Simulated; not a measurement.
**Sn wire along [110], 8 atoms a period, H-terminated: bands under strain**

Wanted: the relaxed geometry and the bands of the Sn wire along [110], 8 atoms a period, H-terminated.

Method: DFT PBE, plane waves, PAW; relaxation of a wire's period, in the first sound run; inputs show where later runs differ.

### Step 1. Set-up

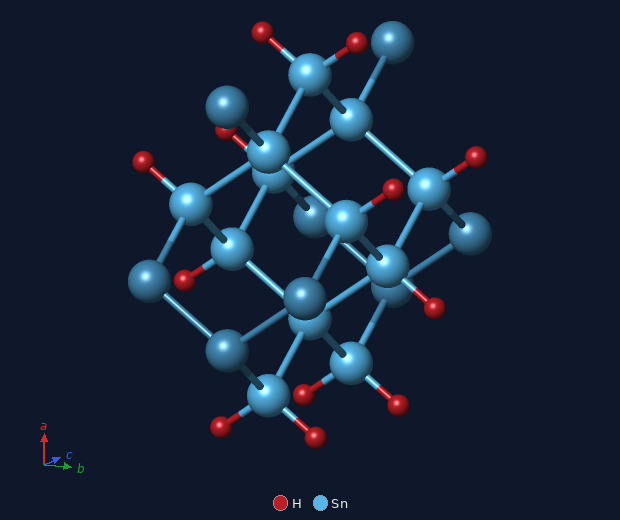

Start, viewed at a slant to the c axis; hydrogen red, tin blue. Some periodic images of atoms are drawn too.

The cell holds 16 atoms: 8 H and 8 Sn. Its edges and angles: a = 17.133 Å, b = 14.360 Å, c = 4.702 Å, α = 90.0°, β = 90.0°, γ = 90.0°. Vacuum lies along a and b. The structure's axis is c.

### Step 2. Relaxing the period

Band widths follow the bond lengths, so the wire is relaxed first. The atoms and the third cell vector are free; the box across stays fixed as vacuum. A Fermi-Dirac smearing is set since the result may be a metal. The pressure printed is a third of the stress's trace over the whole box, vacuum included; only the stress along the axis is relaxed.

File input.yaml:

```yaml
crystal:
  lattice:
    - [17.133, 0.0, 0.0]
    - [0.0, 14.36, 0.0]
    - [0.0, 0.0, 4.7022600949]
  atoms:
    - { symbol: H, position: [0.198447441, 0.599503348, 0.0] }
    - { symbol: Sn, position: [0.257419189, 0.499999935, 0.0] }
    - { symbol: Sn, position: [0.548524075, 0.663727654, 0.0] }
    - { symbol: H, position: [0.607495823, 0.763231067, 0.0] }
    - { symbol: Sn, position: [0.645559036, 0.499999935, 0.0] }
    - { symbol: Sn, position: [0.354454151, 0.499999935, 0.5] }
    - { symbol: H, position: [0.392517364, 0.236768802, 0.5] }
    - { symbol: H, position: [0.392517364, 0.763231067, 0.5] }
    - { symbol: Sn, position: [0.451489113, 0.336272216, 0.5] }
    - { symbol: Sn, position: [0.451489113, 0.663727654, 0.5] }
    - { symbol: Sn, position: [0.742593998, 0.499999935, 0.5] }
    - { symbol: H, position: [0.801565747, 0.400496521, 0.5] }
    - { symbol: H, position: [0.801565747, 0.599503348, 0.5] }
    - { symbol: H, position: [0.198447441, 0.400496521, 0.0] }
    - { symbol: Sn, position: [0.548524075, 0.336272216, 0.0] }
    - { symbol: H, position: [0.607495823, 0.236768802, 0.0] }
kpoints:
  mp_grid: { grid: [1, 1, 18] }
scf:
  occupations: { method: fermi_dirac, width: 0.05 }
hamiltonian:
  xc: pbe
relax:
  cell: { fix: [a, b, alpha, beta, gamma] }
  max_steps: 45
  f_tol: 0.03
```

The run is started by

```sh
dft run input.yaml --threads 4 --pin off --max-ram 16384MiB --backend cpu --events-out ev --progress --plain --runs-dir out
```

Numbers of over 12 decimals in the logs are rounded to 6 here.

The log of the run:

```text
Engine: dft, aarch64-unknown-linux-gnu
Pseudopotentials: kind: paw
Pseudopotential: H, paw, valence charge 1, recommended cutoff 420 eV (normal), H.paw
Pseudopotential: Sn, paw, valence charge 14, recommended cutoff 420 eV (normal), Sn.paw
Functional definition: PBE
  parameter kappa = 0.804
  parameter beta = 0.066725
  exchange = pbe_x(kappa = kappa, mu = beta*pi^2/3)
  correlation = pbe_c(beta = beta)
Crystal: 16 atoms, lattice volume = 1156.896 Å³
Basis set: ecut = 420 eV, 22589 PW (Γ), exchange–correlation on 240×192×64 points (8 copies of the dense FFT grid, shifted against one another)
Bands: 76, of which v1, the nominal top of the filled ones, is band 60 counted from 1 (59 counted from 0)
Symmetry: 8 space group operations
Space group: Pmma (ITA 51), of the structure as read, at distance tolerance 1.0e-4 Å
k-points: 10 of 18
Non-local potential: H, projectors of the file, l = 0: 2, l = 1: 1
Non-local potential: Sn, projectors of the file, l = 0: 2, l = 1: 2, l = 2: 2, l = 3: 2
PAW form: soft (Blöchl's): semilocal exchange-correlation on the pseudo side does not see the compensation charge
PAW one-centre angular grid: H, 110 points (default); XC on 64 Gauss nodes
PAW one-centre angular grid: Sn, 590 points (default); XC on 64 Gauss nodes
Initial density: superposition of atomic densities (neutral atoms: chi_scale 0, normalization atom), corrected by the library's trained network
Initial wavefunctions: pseudopotential atomic-orbital guess
Functional: x = pbe(κ = 0.804, μ = 0.219515), c = pbe(β = 0.066725)
SCF iter   1: F=—  HF=-48317.171555 eV  |F-HF|=—  |Δ(HF+E_count)|=         —  Δρ=1.07e-3  dr2=2.52e-2  ethr=1.77e-3  ⟨swp⟩=9.0  Hψ=3707  notcnv=0  defer=16
preconditioner: auto → Resta (q_TF=auto, 1.870 Å⁻¹)  ε∞=1.8  [insulator: Δε(μ)=1.142 eV  Ē_g=7.628 eV  σ=0.050 eV  W_gap=1.00  n_scr=128 (ndim 8)  ℏωp=6.9 eV  f_vac=0.652  D(μ)=0.00/eV (n_scr^D=0)  ε∞_Penn≈1.8  vacuum switching on, ρ_ref=4.2e-3 e/Å³]
SCF iter   2: F=—  HF=-48317.172888 eV  |F-HF|=—  |Δ(HF+E_count)|=   1.33e-3  Δρ=4.36e-4  dr2=3.62e-3  ethr=2.10e-5  ⟨swp⟩=2.9  Hψ=1656  notcnv=0  defer=86
SCF iter   3: F=—  HF=-48317.175100 eV  |F-HF|=—  |Δ(HF+E_count)|=   2.21e-3  Δρ=1.60e-4  dr2=8.15e-4  ethr=3.02e-6  ⟨swp⟩=2.0  Hψ=874  notcnv=0  defer=86
SCF iter   4: F=—  HF=-48317.175536 eV  |F-HF|=—  |Δ(HF+E_count)|=   4.36e-4  Δρ=6.22e-5  dr2=1.29e-4  ethr=6.79e-7  ⟨swp⟩=2.0  Hψ=874  notcnv=0  defer=86
SCF iter   5: F=—  HF=-48317.175592 eV  |F-HF|=—  |Δ(HF+E_count)|=   5.63e-5  Δρ=2.13e-5  dr2=1.36e-5  ethr=1.07e-7  ⟨swp⟩=2.0  Hψ=874  notcnv=0  defer=86
SCF iter   6: F=—  HF=-48317.175675 eV  |F-HF|=—  |Δ(HF+E_count)|=   8.27e-5  Δρ=9.13e-6  dr2=2.66e-6  ethr=1.13e-8  ⟨swp⟩=2.2  Hψ=1012  notcnv=0  defer=86
SCF iter   7: F=—  HF=-48317.175678 eV  |F-HF|=—  |Δ(HF+E_count)|=   2.97e-6  Δρ=3.41e-6  dr2=2.64e-7  ethr=2.22e-9  ⟨swp⟩=3.0  Hψ=1447  notcnv=0  defer=86
SCF iter   8: F=-48317.175678 eV  HF=-48317.175678 eV  |F-HF|=5.55e-8  |Δ(HF+E_count)|=   5.39e-7  Δρ=1.14e-6  dr2=2.30e-8  ethr=8.33e-11  ⟨swp⟩=5.0  Hψ=2325  notcnv=0
SCF 1 converged in 8 iterations: F = -48317.175678 eV  dr2 = 2.30e-8
  greatest PAW one-centre occupation: 0.990 electrons in one spin orbital (limit 2), on the Sn atom at site 10 (counted from 0), in its partial waves of l = 2
relax step   1: F+E_penalty+E_count = -48317.17567810 eV  Δ(F+E_penalty+E_count) = +0.000e0 eV  max|allowed force component| = 2.021e-1 eV/Å  Δτ_max = 0.0000 Å  P = -0.382 GPa  Ω = 1156.896 Å³  fix = [a, b, alpha, beta, gamma]  reactions: a -0.393, b -0.504 GPa  (8 SCF iters, dr2 threshold 1.00e-7 eV, accepted)
Crystal: 16 atoms, lattice volume = 1156.165 Å³
Basis set: ecut = 420 eV, 22577 PW (Γ), exchange–correlation on 240×192×64 points (8 copies of the dense FFT grid, shifted against one another)
Initial density: handed on by an earlier stage of this run
Initial wavefunctions: those handed on with the density
iter 1 solved again at ethr=3.59e-4 eV; its pass at ethr=3.10e-3 eV (dr2=4.31e-1 eV) is discarded
SCF iter   1: F=—  HF=-48317.098154 eV  |F-HF|=—  |Δ(HF+E_count)|=         —  Δρ=7.76e-3  dr2=4.38e-1  ethr=3.59e-4  ⟨swp⟩=3.2  Hψ=3828  notcnv=0
preconditioner: auto → Resta (q_TF=auto, 1.870 Å⁻¹)  ε∞=1.8  [insulator: Δε(μ)=1.528 eV  Ē_g=7.914 eV  σ=0.050 eV  W_gap=1.00  n_scr=128 (ndim 8)  ℏωp=6.9 eV  f_vac=0.669  D(μ)=0.00/eV (n_scr^D=0)  ε∞_Penn≈1.8  vacuum switching on, ρ_ref=4.5e-3 e/Å³]
SCF iter   2: F=—  HF=-48317.033493 eV  |F-HF|=—  |Δ(HF+E_count)|=   6.47e-2  Δρ=3.81e-3  dr2=1.00e-1  ethr=3.59e-4  ⟨swp⟩=3.4  Hψ=1043  notcnv=0
SCF iter   3: F=—  HF=-48317.025763 eV  |F-HF|=—  |Δ(HF+E_count)|=   7.73e-3  Δρ=7.84e-4  dr2=2.21e-2  ethr=8.36e-5  ⟨swp⟩=3.3  Hψ=1226  notcnv=0
SCF iter   4: F=—  HF=-48317.021498 eV  |F-HF|=—  |Δ(HF+E_count)|=   4.26e-3  Δρ=1.50e-4  dr2=4.81e-4  ethr=1.84e-5  ⟨swp⟩=3.3  Hψ=1569  notcnv=0  defer=2
SCF iter   5: F=—  HF=-48317.021653 eV  |F-HF|=—  |Δ(HF+E_count)|=   1.55e-4  Δρ=5.70e-5  dr2=1.26e-4  ethr=4.01e-7  ⟨swp⟩=2.0  Hψ=953  notcnv=0  defer=2
SCF iter   6: F=—  HF=-48317.021652 eV  |F-HF|=—  |Δ(HF+E_count)|=   7.47e-7  Δρ=1.89e-5  dr2=1.28e-5  ethr=1.05e-7  ⟨swp⟩=2.0  Hψ=874  notcnv=0  defer=2
SCF iter   7: F=-48317.021654 eV  HF=-48317.021653 eV  |F-HF|=9.20e-7  |Δ(HF+E_count)|=   1.47e-6  Δρ=6.85e-6  dr2=7.06e-7  ethr=1.33e-9  ⟨swp⟩=5.3  Hψ=2447  notcnv=0
SCF 2 converged in 7 iterations: F = -48317.021654 eV  dr2 = 7.06e-7
relax step   2: F+E_penalty+E_count = -48317.02165423 eV  Δ(F+E_penalty+E_count) = +1.540e-1 eV  max|allowed force component| = 9.638e-1 eV/Å  Δτ_max = 0.1953 Å  P = +0.473 GPa  Ω = 1156.165 Å³  energy of the carried Pulay correction = +8.577e-5 eV  fix = [a, b, alpha, beta, gamma]  (7 SCF iters, dr2 threshold 1.60e-6 eV, rejected (line search))
Crystal: 16 atoms, lattice volume = 1157.954 Å³
Basis set: ecut = 420 eV, 22613 PW (Γ), exchange–correlation on 240×192×64 points (8 copies of the dense FFT grid, shifted against one another)
iter 1 solved again at ethr=1.63e-4 eV; its pass at ethr=3.10e-3 eV (dr2=1.96e-1 eV) is discarded
SCF iter   1: F=—  HF=-48317.294441 eV  |F-HF|=—  |Δ(HF+E_count)|=         —  Δρ=5.17e-3  dr2=1.96e-1  ethr=1.63e-4  ⟨swp⟩=3.4  Hψ=3598  notcnv=0
preconditioner: auto → Resta (q_TF=auto, 1.870 Å⁻¹)  ε∞=1.8  [insulator: Δε(μ)=1.317 eV  Ē_g=7.722 eV  σ=0.050 eV  W_gap=1.00  n_scr=128 (ndim 8)  ℏωp=6.9 eV  f_vac=0.653  D(μ)=0.00/eV (n_scr^D=0)  ε∞_Penn≈1.8  vacuum switching on, ρ_ref=4.3e-3 e/Å³]
SCF iter   2: F=—  HF=-48317.254017 eV  |F-HF|=—  |Δ(HF+E_count)|=   4.04e-2  Δρ=2.35e-3  dr2=3.78e-2  ethr=1.63e-4  ⟨swp⟩=2.3  Hψ=1023  notcnv=0
SCF iter   3: F=—  HF=-48317.248806 eV  |F-HF|=—  |Δ(HF+E_count)|=   5.21e-3  Δρ=5.69e-4  dr2=8.42e-3  ethr=3.15e-5  ⟨swp⟩=2.4  Hψ=1130  notcnv=0
SCF iter   4: F=—  HF=-48317.247450 eV  |F-HF|=—  |Δ(HF+E_count)|=   1.36e-3  Δρ=1.11e-4  dr2=2.82e-4  ethr=7.02e-6  ⟨swp⟩=2.3  Hψ=1022  notcnv=0
SCF iter   5: F=—  HF=-48317.247513 eV  |F-HF|=—  |Δ(HF+E_count)|=   6.28e-5  Δρ=3.99e-5  dr2=4.48e-5  ethr=2.35e-7  ⟨swp⟩=2.0  Hψ=905  notcnv=0
SCF iter   6: F=—  HF=-48317.247525 eV  |F-HF|=—  |Δ(HF+E_count)|=   1.20e-5  Δρ=1.52e-5  dr2=8.27e-6  ethr=3.73e-8  ⟨swp⟩=2.0  Hψ=936  notcnv=0
SCF iter   7: F=—  HF=-48317.247595 eV  |F-HF|=—  |Δ(HF+E_count)|=   7.00e-5  Δρ=5.03e-6  dr2=4.05e-7  ethr=6.89e-9  ⟨swp⟩=2.0  Hψ=948  notcnv=0
SCF iter   8: F=—  HF=-48317.247596 eV  |F-HF|=—  |Δ(HF+E_count)|=   6.81e-7  Δρ=1.51e-6  dr2=3.53e-8  ethr=3.37e-10  ⟨swp⟩=3.0  Hψ=1358  notcnv=0
SCF iter   9: F=—  HF=-48317.247596 eV  |F-HF|=—  |Δ(HF+E_count)|=   6.14e-8  Δρ=3.41e-7  dr2=1.93e-9  ethr=2.94e-11  ⟨swp⟩=2.4  Hψ=1310  notcnv=0
SCF iter  10: F=—  HF=-48317.247596 eV  |F-HF|=—  |Δ(HF+E_count)|=   4.18e-9  Δρ=1.16e-7  dr2=1.84e-10  ethr=1.61e-12  ⟨swp⟩=2.0  Hψ=1346  notcnv=0
SCF iter  11: F=-48317.247596 eV  HF=-48317.247596 eV  |F-HF|=7.28e-12  |Δ(HF+E_count)|=  2.33e-10  Δρ=2.81e-8  dr2=1.38e-11  ethr=1.00e-12  ⟨swp⟩=5.2  Hψ=2353  notcnv=0
SCF 3 converged in 11 iterations: F = -48317.247596 eV  dr2 = 1.38e-11
relax step   3: F+E_penalty+E_count = -48317.24759576 eV  Δ(F+E_penalty+E_count) = -7.192e-2 eV  max|allowed force component| = 4.105e-2 eV/Å  Δτ_max = 0.0776 Å  P = -0.043 GPa  Ω = 1157.954 Å³  energy of the carried Pulay correction = -1.239e-4 eV  fix = [a, b, alpha, beta, gamma]  reactions: a -0.053, b -0.037 GPa  (11 SCF iters, accepted)
[...]
relax step   4: F+E_penalty+E_count = -48317.24898438 eV  Δ(F+E_penalty+E_count) = -1.389e-3 eV  max|allowed force component| = 1.948e-2 eV/Å  Δτ_max = 0.0107 Å  P = -0.007 GPa  Ω = 1157.039 Å³  energy of the carried Pulay correction = -1.666e-5 eV  fix = [a, b, alpha, beta, gamma]  reactions: a -0.007, b -0.005 GPa  (6 SCF iters, dr2 threshold 1.05e-7 eV, accepted)
Initial wavefunctions: pseudopotential atomic-orbital guess (no wavefunctions were taken with the density)
iter 1 solved again at ethr=1.78e-7 eV; its pass at ethr=3.10e-3 eV (dr2=2.14e-4 eV) is discarded
SCF iter   1: F=—  HF=-48317.248875 eV  |F-HF|=—  |Δ(HF+E_count)|=         —  Δρ=3.07e-6  dr2=2.19e-8  ethr=1.78e-7  ⟨swp⟩=4.4  Hψ=6312  notcnv=0
eigensolver tolerance schedule: the retry pair's looser diagonalisation over-reported the residual by 9788.90 of it (diagonalisation noise at 1.29 of the residual, at the tolerance the schedule requests for it); recorded, not acted on — ethr = c·dr2/N_el stays at c = 1.0e-1
preconditioner: auto → Resta (q_TF=auto, 1.870 Å⁻¹)  ε∞=1.8  [insulator: Δε(μ)=1.332 eV  Ē_g=7.745 eV  σ=0.050 eV  W_gap=1.00  n_scr=128 (ndim 8)  ℏωp=6.9 eV  f_vac=0.656  D(μ)=0.00/eV (n_scr^D=0)  ε∞_Penn≈1.8  vacuum switching on, ρ_ref=4.4e-3 e/Å³]
SCF iter   2: F=—  HF=-48317.248987 eV  |F-HF|=—  |Δ(HF+E_count)|=   1.11e-4  Δρ=1.54e-6  dr2=4.61e-9  ethr=1.82e-11  ⟨swp⟩=3.7  Hψ=1664  notcnv=0
SCF iter   3: F=—  HF=-48317.248997 eV  |F-HF|=—  |Δ(HF+E_count)|=   1.02e-5  Δρ=8.08e-7  dr2=1.14e-9  ethr=3.84e-12  ⟨swp⟩=2.9  Hψ=1018  notcnv=0
SCF iter   4: F=-48317.249003 eV  HF=-48317.249002 eV  |F-HF|=6.04e-7  |Δ(HF+E_count)|=   5.46e-6  Δρ=1.59e-7  dr2=1.09e-10  ethr=1.00e-12  ⟨swp⟩=3.7  Hψ=2859  notcnv=0
SCF 5 converged in 4 iterations: F = -48317.249003 eV  dr2 = 1.09e-10
relax step   5: F+E_penalty+E_count = -48317.24900280 eV  Δ(F+E_penalty+E_count) = -1.842e-5 eV  max|allowed force component| = 1.948e-2 eV/Å  Δτ_max = 0.0000 Å  P = -0.006 GPa  Ω = 1157.039 Å³  fix = [a, b, alpha, beta, gamma]  reactions: a -0.006, b -0.005 GPa  stress off target by 6.72e-3 GPa on what of the cell is left free  SCF on the basis re-selected at this cell (its energy is not comparable with the rows above)  (4 SCF iters)
basis re-selected at this cell: Δ(F+E_penalty+E_count) = -1.842e-5 eV, ΔP = +0.000 GPa vs the last step (what re-selecting the basis moved, of the pressure what is left beyond the Pulay correction that the steps carried, after the strain that the cell walked since its last selection, with what the two solves' SCF thresholds leave and, on support functions, any second-order correction that the steps lacked; it is no m [...]
SCF converged after 4 iterations
Free energy (F): -48317.249003 eV
Harris-Foulkes:  -48317.249002 eV  (|F-HF|=6.04e-7)
Internal energy: -48317.249003 eV  (E = F + TS)
E sigma→0 (E₀):  -48317.249003 eV
Entropy (-TS):   -0.000000 eV (-0.000 meV/atom)
Fermi energy:    -1.307307 eV
--- Per-component energies (eV) ---
  E_band       = -2064.055086
  E_kinetic    = 1596.958650
  E_local      = -40294.382086  (includes V_loc(G=0)·N_el)
  E_nonlocal   = -242.205735
  E_hartree    = 20301.806189
  E_xc         = -3118.713019
  E_vxc        = -844.937830  (∫ρ·V_xc dr)
  E_paw        = -33116.550295  (= ΣΔE_a)
  E_vpaw       = -2883.091064  (= ΣTr[D̂ρ^β])
  E_aug_tail   = -0.009035  (compensation charges beyond the density's cutoff)
  E_ewald      = 6555.846328
  E_smearing   = -0.000000  (= −TS)
  E_closure    = -0.000000  (closes the sum)
  Σ components = -48317.249003   (vs F -48317.249003, Δ=0.00e0)
--- Forces (eV/Å), atoms counted from 1 ---
  atom   1  H      0.00018221     0.00474497    -0.00000000
  atom   2  Sn    -0.00153322     0.00000000     0.00000000
  atom   3  Sn     0.01948368    -0.01171584    -0.00000000
  atom   4  H     -0.00422372     0.00163050     0.00000000
  atom   5  Sn    -0.01693919     0.00000000     0.00000000
  atom   6  Sn     0.01693919    -0.00000000    -0.00000000
  atom   7  H      0.00422372    -0.00163050    -0.00000000
  atom   8  H      0.00422372     0.00163050    -0.00000000
  atom   9  Sn    -0.01948368     0.01171584     0.00000000
  atom  10  Sn    -0.01948368    -0.01171584     0.00000000
  atom  11  Sn     0.00153322    -0.00000000    -0.00000000
  atom  12  H     -0.00018221    -0.00474497     0.00000000
  atom  13  H     -0.00018221     0.00474497     0.00000000
  atom  14  H      0.00018221    -0.00474497    -0.00000000
  atom  15  Sn     0.01948368     0.01171584    -0.00000000
  atom  16  H     -0.00422372    -0.00163050     0.00000000
  max |Σ_I F_I| component: 3.47e-18 eV/Å
--- Stress (GPa, compression-positive) ---
       -0.006413       0.000000       0.000000
        0.000000      -0.005350      -0.000000
        0.000000      -0.000000      -0.006721
  P = ⅓ Tr σ = -0.0062 GPa (-0.062 kbar)
--- Relaxed structure (4 steps of the walk, 3 accepted, 1 SCFs on fresh bases) ---
  F+E_penalty+E_count = -48317.24900280 eV   max|allowed force component| = 1.948e-2 eV/Å   (the final SCF, on the basis selected at the relaxed cell)
  cell:  # Å, volume = 1157.0386 Å³
    - [17.133, 0, 0]
    - [0, 14.36, 0]
    - [0, 0, 4.702838]
  atoms:
    - { symbol: H, position: [0.200923, 0.596639, 0] }
    - { symbol: Sn, position: [0.261570, 0.5, 0] }
    - { symbol: Sn, position: [0.546706, 0.659239, 0] }
    - { symbol: H, position: [0.605547, 0.758073, 0] }
    - { symbol: Sn, position: [0.645178, 0.5, 0] }
    - { symbol: Sn, position: [0.354822, 0.5, 0.500000] }
    - { symbol: H, position: [0.394453, 0.241927, 0.500000] }
    - { symbol: H, position: [0.394453, 0.758073, 0.500000] }
    - { symbol: Sn, position: [0.453294, 0.340761, 0.500000] }
    - { symbol: Sn, position: [0.453294, 0.659239, 0.500000] }
    - { symbol: Sn, position: [0.738430, 0.5, 0.500000] }
    - { symbol: H, position: [0.799077, 0.403361, 0.500000] }
    - { symbol: H, position: [0.799077, 0.596639, 0.500000] }
    - { symbol: H, position: [0.200923, 0.403361, 0] }
    - { symbol: Sn, position: [0.546706, 0.340761, 0] }
    - { symbol: H, position: [0.605547, 0.241927, 0] }
```

Elapsed: 84 s, on 4 threads of Arm Neoverse V1, shared host; peak memory 2.5 GiB; 5.5 min of CPU time.

Relaxation path:

| step | energy less that of the first step (eV) | largest force component (eV/Å) | pressure (GPa) | volume (Å³) |
| --- | --- | --- | --- | --- |
| 1 | 0.0000 | 0.2021 | -0.38 | 1156.90 |
| 2 | 0.1540 | 0.9638 | 0.47 | 1156.16 |
| 3 | -0.0719 | 0.0410 | -0.04 | 1157.95 |
| 4 | -0.0733 | 0.0195 | -0.01 | 1157.04 |
| 5* | -0.0733 | 0.0195 | -0.01 | 1157.04 |

Relaxation steps marked * repeat the geometry before them on a plane-wave basis chosen anew for their cell, so energy and pressure can jump there. Relaxation step 2 was tried and not accepted.

Forces are held to the 8 operations that the run works with; a distortion that breaks them can't arise in this run.

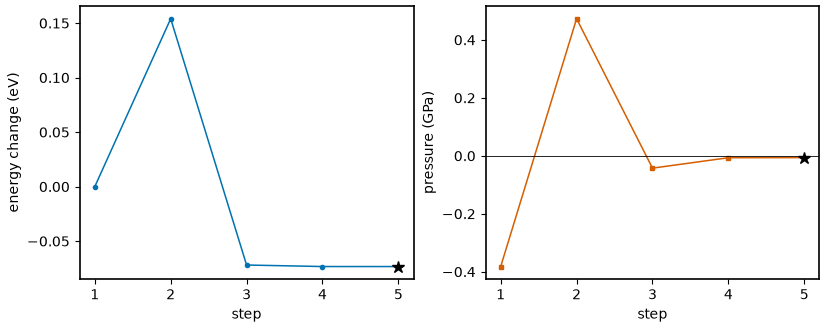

Energy and pressure along the relaxation. Stars mark steps on a basis chosen anew.

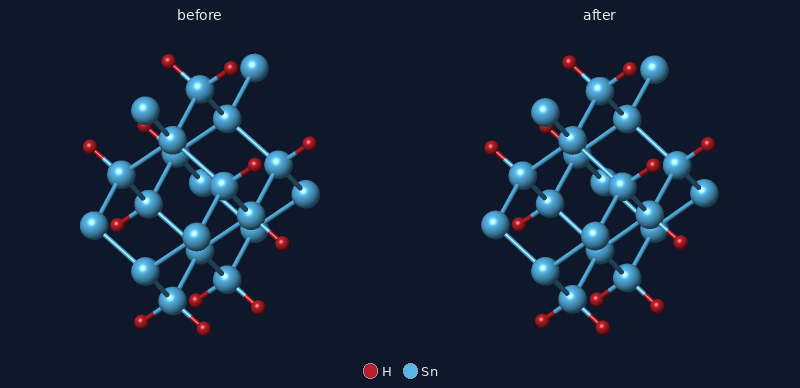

Before and after, at one scale.

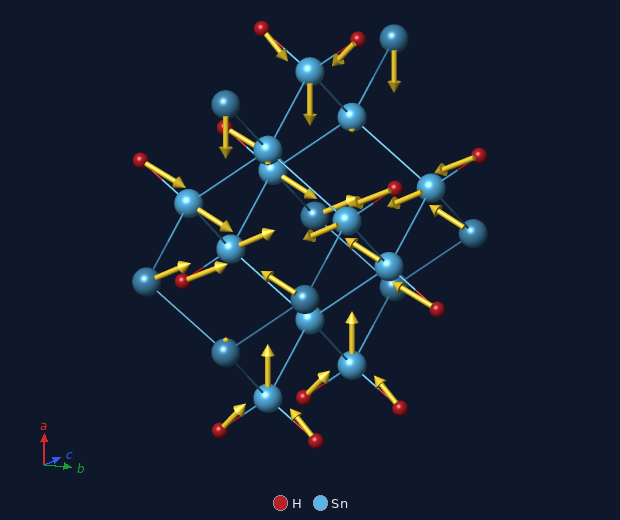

Displacements in the relaxation, exaggerated, measured against the changing cell; the longest in the cell stands for 0.08 Å. Some periodic images of atoms are drawn too.

```csv
cell as run,before,after,change
c (Å),4.702,4.703,+0.0 %
```

The atoms that moved most (Å, along periodic axes as changes of fractional coordinates times the final cell, across vacuum about the mean position):

```csv
atom,dx,dy,dz,length
H7,0.033,0.074,0.000,0.081
H16,-0.033,0.074,0.000,0.081
H8,0.033,-0.074,0.000,0.081
H4,-0.033,-0.074,0.000,0.081
Sn3,-0.031,-0.064,0.000,0.072
Sn10,0.031,-0.064,0.000,0.072
Sn15,-0.031,0.064,0.000,0.072
Sn9,0.031,0.064,0.000,0.072
```

Numbers from this step:

```
cell length along the wire : 4.703 Å
```

The cell's length comes to 4.703 Å with spin left out.

(Part 1 of 3 ends here.)

[Logs are printed without paths, hosts, clocks, repeated set-up lines and the standing remarks that a program may print on its own settings, such as how far it seeks lower states.]

[Hosts, paths, dates, database ids (printed as entryN), source tags and the programs' standing remarks are cut or masked in the printed files.]
